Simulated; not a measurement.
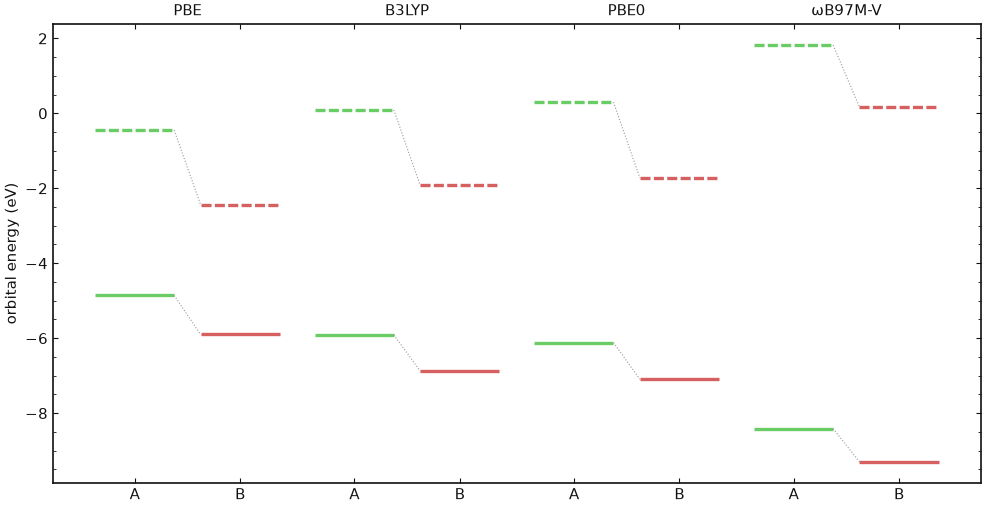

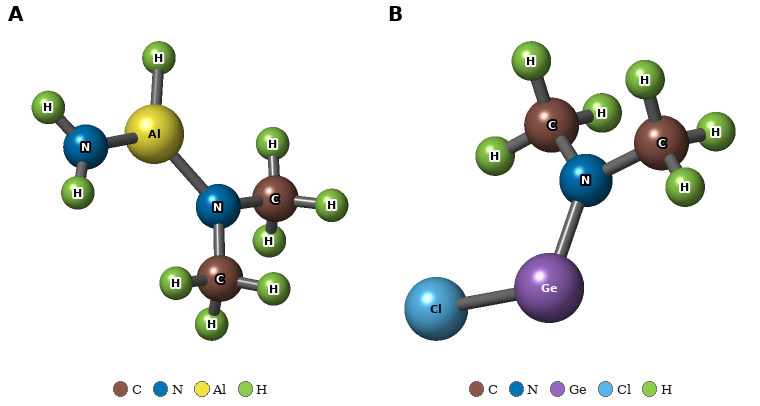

One change: A, C₂H₉AlN₂ (SMILES C[N](C)[AlH][NH2]), becomes B, C₂H₆ClGeN (SMILES C[N](C)[Ge][Cl]). AlNH₃ (bound through Al) on N is replaced by GeCl (bound through Ge). HOMO (solid) and LUMO (dashed) computed in def2-TZVPP at PBE0-D4/def2-TZVP geometries, both minima by their frequencies, gas phase. Empty levels above zero depend strongly on the basis.

> What does the change do to HOMO and LUMO?

PBE: the HOMO falls by 1.04 eV, the LUMO falls by 1.98 eV, and the separation goes from 4.41 to 3.47 eV. B3LYP: the HOMO falls by 0.96 eV, the LUMO falls by 2.01 eV, and the separation goes from 6.00 to 4.95 eV. PBE0: the HOMO falls by 0.98 eV, the LUMO falls by 2.02 eV, and the separation goes from 6.42 to 5.37 eV. ωB97M-V: the HOMO falls by 0.88 eV, the LUMO falls by 1.65 eV, and the separation goes from 10.23 to 9.47 eV.

> Do the functionals agree on the effect?

They agree on the direction for both levels; the HOMO shift lies between −1.04 and −0.88 eV and the LUMO shift between −2.02 and −1.65 eV, while the separations themselves differ by up to 6.0 eV between functionals.

Note: one conformer of each flexible molecule.
